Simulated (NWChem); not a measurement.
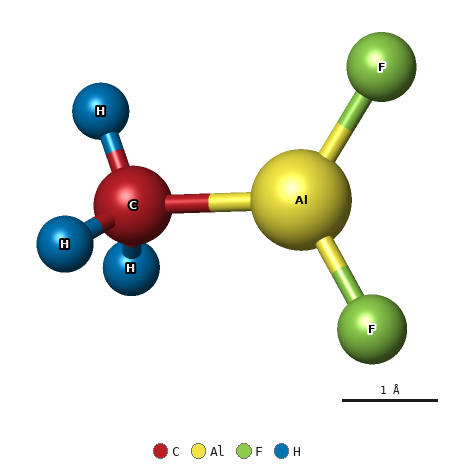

**Figure 1.** The input geometry (ball-and-stick view, seen at a tilt). Sticks mark near contacts. Bond lengths as drawn: Al–C 1.93 Å, Al–F 1.64 Å and C–H 1.09 Å.

## Energy and gradient calculation, with input and output: CH₃AlF₂ (part 1 of 2)

CH₃AlF₂, computed with MP2/STO-3G, RHF (NWChem 7.3.0).

The geometry comes from this level: PBE0-D4/def2-TZVP.

**Input**
```
start work
memory total 2200 mb
geometry units angstrom noautosym nocenter noautoz
   C       -0.253600       0.825900      -0.238700
   Al       0.293100      -0.956200       0.245500
   F        1.513200      -1.219500       1.315500
   F       -0.423400      -2.297600      -0.378600
   H       -1.075800       0.816000      -0.956100
   H       -0.573400       1.384500       0.645100
   H        0.581100       1.378900      -0.678200
end
basis spherical bse
   * library STO-3G
end
scf
   thresh 1e-08
   maxiter 80
   print medium
end
mp2
   freeze core 8
   tight
end
task mp2 gradient
```

Machine: 1 thread of Intel Xeon @ 2.90GHz (Ice Lake), 16 GiB of memory available, shared host.

Run as:
```bash
nwchem work.nw > work.out
```

**Log**
```
Northwest Computational Chemistry Package (NWChem) 7.3.0
             --------------------------------------------------------

           Job information
           ---------------

    nwchem branch   = 7.3.0
    use scalapack   = T
    input           = work.nw
    prefix          = work.
    data base       = ./work.db
    status          = startup
    nproc           =        1

           Memory information
           ------------------

    heap     =     72089596 doubles =      550.0 Mbytes
    stack    =     72089601 doubles =      550.0 Mbytes
    global   =    144179200 doubles =     1100.0 Mbytes (distinct from heap & stack)
    total    =    288358397 doubles =     2200.0 Mbytes
    verify   = yes
    hardfail = no

           Directory information
           ---------------------

  0 permanent = .
  0 scratch   = .

                                NWChem Input Module
                                -------------------

 Scaling coordinates for geometry "geometry" by  1.889725989
 (inverse scale =  0.529177249)

                             Geometry "geometry" -> ""
                             -------------------------

 Output coordinates in angstroms (scale by  1.889725989 to convert to a.u.)

  No.       Tag          Charge          X              Y              Z
 ---- ---------------- ---------- -------------- -------------- --------------
    1 C                    6.0000    -0.25360000     0.82590000    -0.23870000
    2 Al                  13.0000     0.29310000    -0.95620000     0.24550000
    3 F                    9.0000     1.51320000    -1.21950000     1.31550000
    4 F                    9.0000    -0.42340000    -2.29760000    -0.37860000
    5 H                    1.0000    -1.07580000     0.81600000    -0.95610000
    6 H                    1.0000    -0.57340000     1.38450000     0.64510000
    7 H                    1.0000     0.58110000     1.37890000    -0.67820000

      Atomic Mass
      -----------

      C                 12.000000
      Al                26.981540
      F                 18.998400
      H                  1.007825

 Effective nuclear repulsion energy (a.u.)     156.1293017491

            Nuclear Dipole moment (a.u.)
            ----------------------------
        X                 Y               Z
 ---------------- ---------------- ----------------
    20.8414099829   -67.1791919762    17.3896364921

            XYZ format geometry
            -------------------
     7
 geometry
 C                    -0.25360000     0.82590000    -0.23870000
 Al                    0.29310000    -0.95620000     0.24550000
 F                     1.51320000    -1.21950000     1.31550000
 F                    -0.42340000    -2.29760000    -0.37860000
 H                    -1.07580000     0.81600000    -0.95610000
 H                    -0.57340000     1.38450000     0.64510000
 H                     0.58110000     1.37890000    -0.67820000

 ==============================================================================
                                internuclear distances
 ------------------------------------------------------------------------------
       center one      |      center two      | atomic units |  angstroms
 ------------------------------------------------------------------------------
    2 Al               |   1 C                |     3.63948  |     1.92593
    3 F                |   2 Al               |     3.10679  |     1.64404
    4 F                |   2 Al               |     3.10642  |     1.64385
    5 H                |   1 C                |     2.06212  |     1.09123
    6 H                |   1 C                |     2.06613  |     1.09335
    7 H                |   1 C                |     2.06637  |     1.09348
 ------------------------------------------------------------------------------
                         number of included internuclear distances:          6
 ==============================================================================

 ==============================================================================
                                 internuclear angles
 ------------------------------------------------------------------------------
        center 1       |       center 2       |       center 3       |  degrees
 ------------------------------------------------------------------------------
    2 Al               |   1 C                |   5 H                |   111.76
    2 Al               |   1 C                |   6 H                |   110.64
    2 Al               |   1 C                |   7 H                |   110.63
    5 H                |   1 C                |   6 H                |   108.40
    5 H                |   1 C                |   7 H                |   108.39
    6 H                |   1 C                |   7 H                |   106.85
    1 C                |   2 Al               |   3 F                |   121.50
    1 C                |   2 Al               |   4 F                |   122.40
    3 F                |   2 Al               |   4 F                |   116.10
 ------------------------------------------------------------------------------
                            number of included internuclear angles:          9
 ==============================================================================

 Summary of "ao basis" -> "" (spherical)
 ------------------------------------------------------------------------------
       Tag                 Description            Shells   Functions and Types
 ---------------- ------------------------------  ------  ---------------------
 *                           STO-3G                   on all atoms

                      Basis "ao basis" -> "ao basis" (spherical)
                      -----
  [basis functions not shown]

 Summary of "ao basis" -> "ao basis" (spherical)
 ------------------------------------------------------------------------------
       Tag                 Description            Shells   Functions and Types
 ---------------- ------------------------------  ------  ---------------------
 C                           STO-3G                  3        5   2s1p
 Al                          STO-3G                  5        9   3s2p
 F                           STO-3G                  3        5   2s1p
 H                           STO-3G                  1        1   1s

                                 NWChem SCF Module
                                 -----------------

  ao basis        = "ao basis"
  functions       =    27
  atoms           =     7
  closed shells   =    20
  open shells     =     0
  charge          =   0.00
  wavefunction    = RHF
  input vectors   = atomic
  output vectors  = ./work.movecs
  use symmetry    = F
  symmetry adapt  = F

 Summary of "ao basis" -> "ao basis" (spherical)
 ------------------------------------------------------------------------------
       Tag                 Description            Shells   Functions and Types
 ---------------- ------------------------------  ------  ---------------------
 C                           STO-3G                  3        5   2s1p
 Al                          STO-3G                  5        9   3s2p
 F                           STO-3G                  3        5   2s1p
 H                           STO-3G                  1        1   1s

 Forming initial guess at       0.0s

      Superposition of Atomic Density Guess
      -------------------------------------

 Sum of atomic energies:        -473.44642568

      Non-variational initial energy
      ------------------------------

 Total energy =    -473.314522
 1-e energy   =    -977.921240
 2-e energy   =     348.477416
 HOMO         =      -0.207221
 LUMO         =       0.296142

 Starting SCF solution at       0.1s

 ----------------------------------------------
         Quadratically convergent ROHF

 Convergence threshold     :          1.000E-08
 Maximum no. of iterations :           80
 Final Fock-matrix accuracy:          1.000E-10
 ----------------------------------------------

              iter       energy          gnorm     gmax       time
             ----- ------------------- --------- --------- --------
                 1     -474.2308314721  9.48D-01  4.01D-01      0.1
                 2     -474.3403787240  2.41D-01  9.39D-02      0.2
                 3     -474.3462433859  1.11D-02  6.19D-03      0.3
                 4     -474.3462633427  1.17D-04  4.37D-05      0.5
                 5     -474.3462633445  7.88D-09  3.71D-09      0.9

       Final RHF  results
       ------------------

         Total SCF energy =   -474.346263344536
      One-electron energy =   -977.988403202241
      Two-electron energy =    347.512838108643
 Nuclear repulsion energy =    156.129301749062

        Time for solution =      0.8s

             Final eigenvalues
             -----------------

              1
    1  -57.8223
    2  -25.7615
    3  -25.7607
    4  -10.9580
    5   -4.7554
    6   -2.9850
    7   -2.9845
    8   -2.9833
    9   -1.3824
   10   -1.3696
   11   -0.8720
   12   -0.5040
   13   -0.5006
   14   -0.4978
   15   -0.4299
   16   -0.4153
   17   -0.4129
   18   -0.3781
   19   -0.3731
   20   -0.3350
   21    0.3565
   22    0.4195
   23    0.6420
   24    0.7334
   25    0.7370
   26    0.7710
   27    0.7920

                       ROHF Final Molecular Orbital Analysis
                       -------------------------------------

 Vector    9  Occ=2.000000D+00  E=-1.382352D+00
              MO Center=  4.9D-01, -1.7D+00,  4.2D-01, r^2= 2.1D+00
   Bfn.  Coefficient  Atom+Function         Bfn.  Coefficient  Atom+Function
  ----- ------------  ---------------      ----- ------------  ---------------
    21      0.701122  4 F  s                 16      0.667864  3 F  s
    20     -0.183974  4 F  s                 15     -0.175304  3 F  s

 Vector   10  Occ=2.000000D+00  E=-1.369560D+00
              MO Center=  5.8D-01, -1.7D+00,  5.0D-01, r^2= 2.2D+00
   Bfn.  Coefficient  Atom+Function         Bfn.  Coefficient  Atom+Function
  ----- ------------  ---------------      ----- ------------  ---------------
    16      0.717318  3 F  s                 21     -0.684880  4 F  s
    15     -0.187042  3 F  s                 20      0.178527  4 F  s

 Vector   11  Occ=2.000000D+00  E=-8.719652D-01
              MO Center= -2.8D-01,  9.4D-01, -2.6D-01, r^2= 1.1D+00
   Bfn.  Coefficient  Atom+Function         Bfn.  Coefficient  Atom+Function
  ----- ------------  ---------------      ----- ------------  ---------------
     2      0.638358  1 C  s                  1     -0.220245  1 C  s
    26      0.205329  6 H  s                 27      0.205300  7 H  s
    25      0.203045  5 H  s

 Vector   12  Occ=2.000000D+00  E=-5.039821D-01
              MO Center= -4.4D-01,  8.2D-01, -4.0D-01, r^2= 1.5D+00
   Bfn.  Coefficient  Atom+Function         Bfn.  Coefficient  Atom+Function
  ----- ------------  ---------------      ----- ------------  ---------------
    25      0.496852  5 H  s                  3     -0.383256  1 C  px
     5     -0.337739  1 C  pz                26     -0.244019  6 H  s
    27     -0.239113  7 H  s                  4     -0.183406  1 C  py

 Vector   13  Occ=2.000000D+00  E=-5.006167D-01
              MO Center= -1.1D-01,  1.1D+00, -1.2D-01, r^2= 1.3D+00
   Bfn.  Coefficient  Atom+Function         Bfn.  Coefficient  Atom+Function
  ----- ------------  ---------------      ----- ------------  ---------------
    26      0.431969  6 H  s                 27     -0.434075  7 H  s
     5      0.412124  1 C  pz                 3     -0.363733  1 C  px
```

Timing: the NWChem run behind this (7 atoms in its input) took 2.7 s on one thread of Intel Xeon Platinum 8375C (Ice Lake). The machine was shared with other jobs, which can slow a run.
